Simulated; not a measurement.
# H₉NOSi₃···NH₃: what the fields show

```xyz
18

Si   -0.1261   -0.0589    0.0102
O    -0.2654    0.0202    1.6779
H    -1.0822    0.3284    2.0344
Si    2.1543    0.0476   -0.6081
H     2.5570   -1.1680   -1.3621
H     2.3783    1.2221   -1.4907
H     3.0263    0.1815    0.5829
Si   -1.2770    1.8712   -0.7812
H    -2.7141    1.8047   -0.3874
H    -0.7159    3.1256   -0.2146
H    -1.2161    1.9589   -2.2638
N    -0.8990   -1.4115   -0.7386
H    -1.8797   -1.4357   -0.9386
H    -0.4076   -2.1831   -1.1505
N     1.1841   -2.4436    1.3836
H     0.2916   -2.5673    0.9527
H     1.9429   -2.4674    0.7285
H     1.1977   -1.6089    1.9738
```

Not at a stationary point (largest force 1.1 eV/Å).

All numbers below come from RHF/def2-SVP.

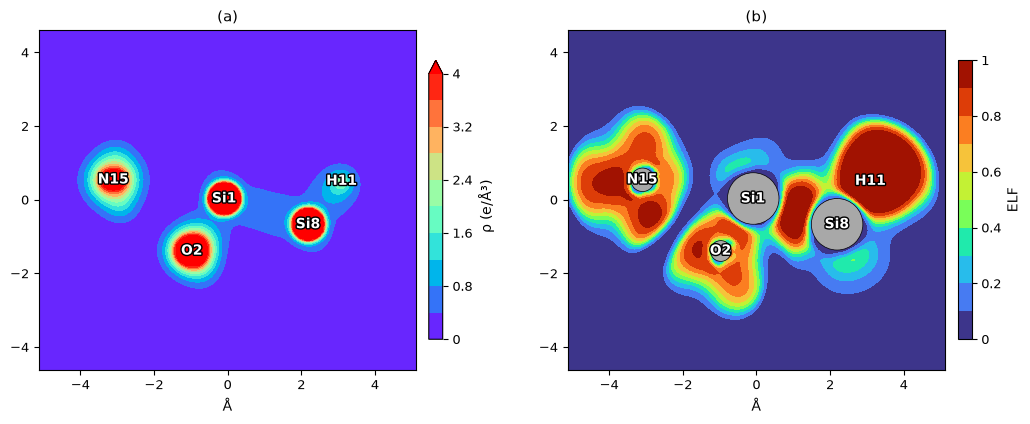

Figure 1. (a) total electron density; (b) ELF on the plane of atoms O2, Si1 and Si8. Grey discs cover the atomic cores in the ELF map.

### Read the bonding off the picture.

Atoms in the plane: Si, O, H and N. Si1···N15 (3.05 Å): the density falls to about 0.08 e/Å³ on the way; the ELF is about 0.05 at the midpoint. Si–O (1.68 Å): ρ at the midpoint is about 1.1 e/Å³; the ELF peaks at about 0.90 between the atoms, as expected for a polar covalent bond. Si–Si (2.38 Å): ρ at the midpoint is about 0.68 e/Å³; the ELF peaks at about 1 between the atoms: a shared electron pair. Si–H (1.49 Å): the density is about 0.75 e/Å³ at the midpoint; the ELF climbs to about 1 towards the hydrogen, as it does in any bond to H. The ELF also peaks beside O2 and N15, away from the bonds: lone-pair regions.

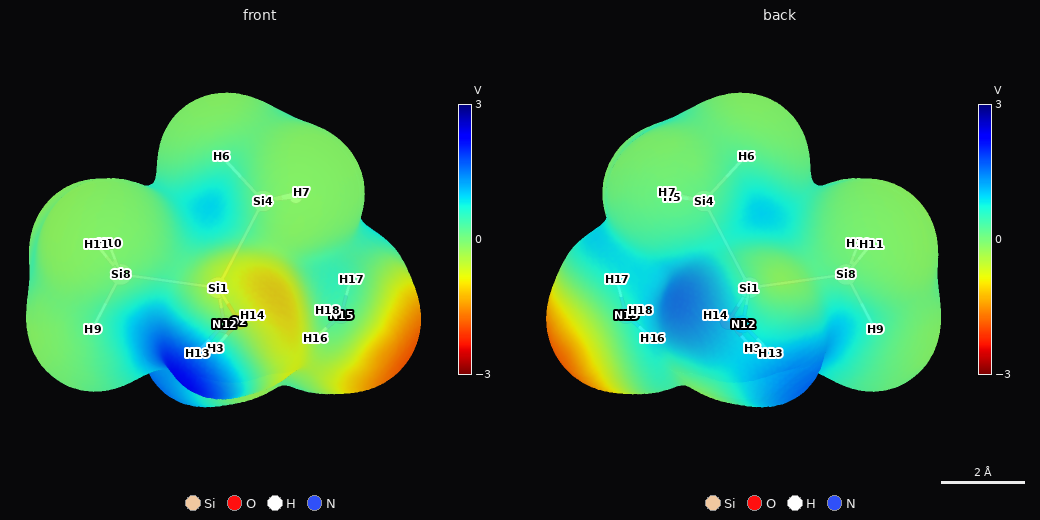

Figure 2. The molecular electrostatic potential painted on the density surface at 0.001 e/bohr³, seen from the front and from behind; the colour scale runs from red (negative) to blue (positive).

### Where is the surface potential most negative and most positive?

The most negative region (about −1.8 V, or −42 kcal/mol for a unit charge) lies over N15, the most positive (about +2.2 V, or +51 kcal/mol for a unit charge) over H3. N15 is a likely acceptor of a hydrogen bond.

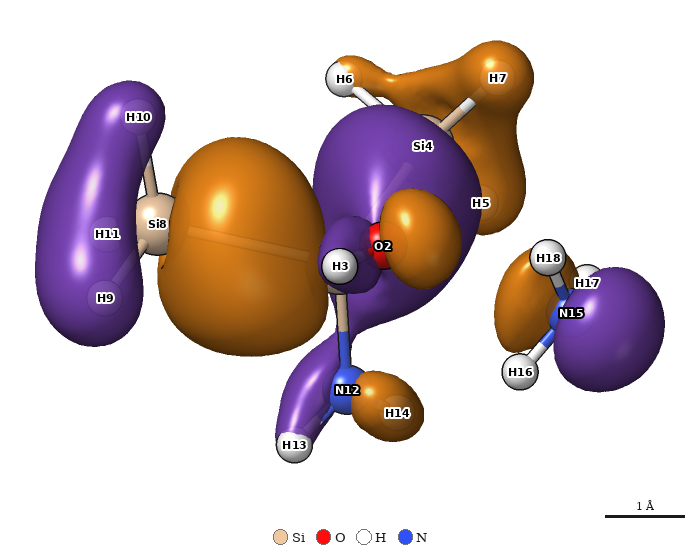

Figure 3. The HOMO at ±0.08 Å⁻³ᐟ² (orange and purple are the two phases), seen at a tilt.

### Describe this orbital and give its energy.

It lies mainly on Si1 (about 30 %), Si8 (about 25 %), Si4 (about 15 %) and N15 (about 5 %). Its energy is −9.88 eV.

A run of the calculation behind this (18 atoms in its input) took 33 s (wall time) on 4 threads of Arm Neoverse V2, with a peak memory of 0.47 GiB. Command: `dft run input.yaml --threads 4 --pin off --max-ram 5120MiB --backend cpu --events-out ev --progress --plain --runs-dir out`. The host was shared with other jobs. The program was a development build.
